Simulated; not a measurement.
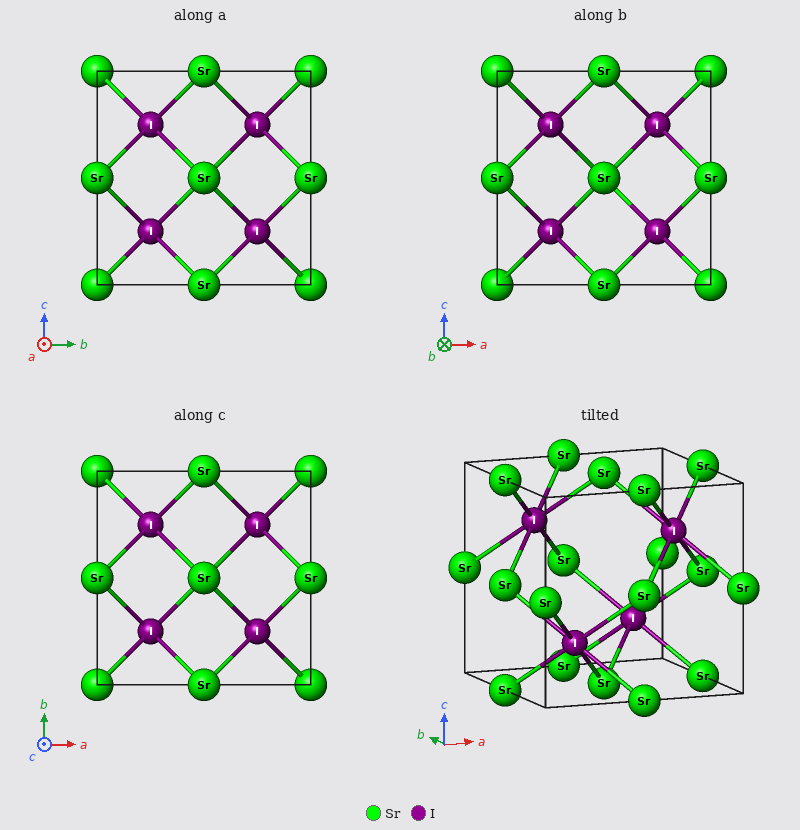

Structure drawing (ball-and-stick), viewed along the a axis, along the b axis, along the c axis and slightly off an axis. One conventional unit cell is framed, with atoms on its boundary repeated.

Lattice parameters: a = 8.089 Å, b = 8.089 Å, c = 8.089 Å, α = 90.00°, β = 90.00°, γ = 90.00°. Put a along x and b in the xy plane.

Convert the drawing into a POSCAR file.

```
Sr I
1.0
     8.089    0.000    0.000
     0.000    8.089    0.000
     0.000    0.000    8.089
Sr I
6 4
Direct
  0.0000 0.5000 0.5000
  0.0000 0.5000 0.0000
  0.5000 0.0000 0.5000
  0.0000 0.0000 0.5000
  0.5000 0.0000 0.0000
  0.5000 0.5000 0.0000
  0.2500 0.2500 0.2500
  0.2500 0.7500 0.7500
  0.7500 0.7500 0.2500
  0.7500 0.2500 0.7500
```

The structure comes from a structure type filled with these elements by a generator (whether the compound takes this form wasn't checked). Atoms and cell were optimised with DFT PBE, scalar-relativistic, plane waves, PAW.

Run time: the PBE cell relaxation behind this (10 atoms in its input) took 8.8 min (wall time) on one thread of Intel Xeon Platinum 8488C (Sapphire Rapids), with a peak memory of 1 GiB. The host was shared with other jobs. The program was a development build.
